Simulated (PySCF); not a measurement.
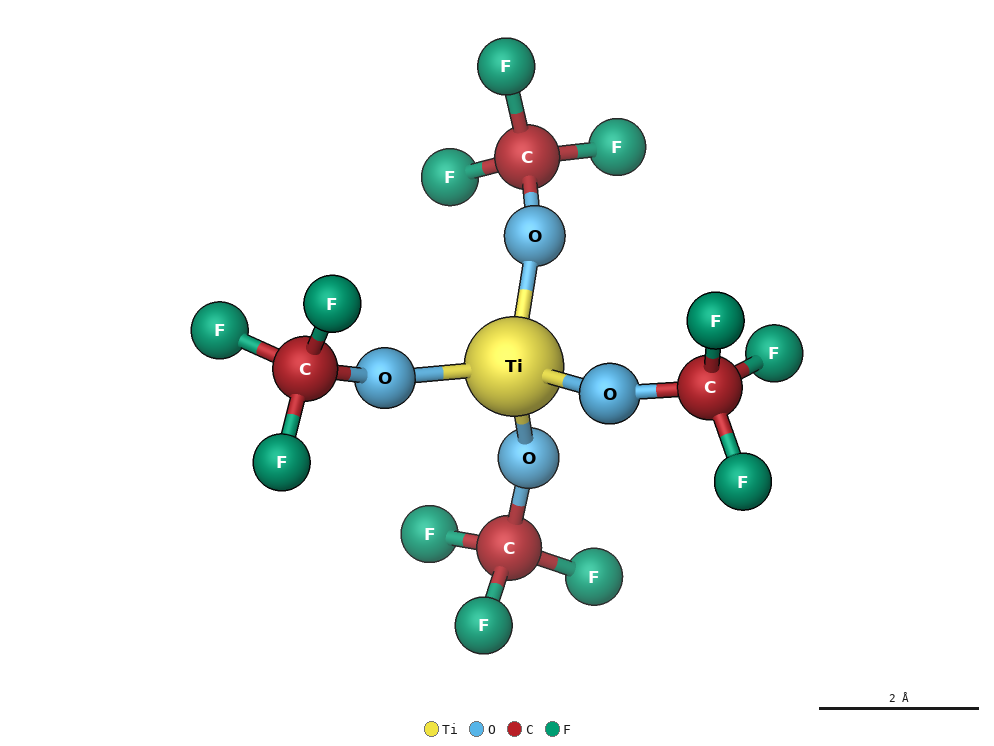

A ball-and-stick model of a molecule. Every bond is drawn as one stick, whatever its order.

The species is neutral and a spin singlet. Computed geometry: PBE0-D3(BJ)/def2-SVP optimisation. No frequency run is at hand to confirm it as a minimum.

Identify the structure.

The molecule is C₄F₁₂O₄Ti. Its SMILES string is `FC(F)(F)[O][Ti]([O]C(F)(F)F)([O]C(F)(F)F)[O]C(F)(F)F`. Among its groups: C–F bond. Coordination: 1 Ti tetrahedral; 4 O bent; 4 C tetrahedral.

Timing: the PBE0-D3(BJ)/def2-SVP geometry optimisation behind this (21 atoms in its input) needed 26 min (wall time) on 2 threads of AMD EPYC 7B13, with a peak memory of 3.5 GiB. The host was shared with other jobs, which can slow a run.
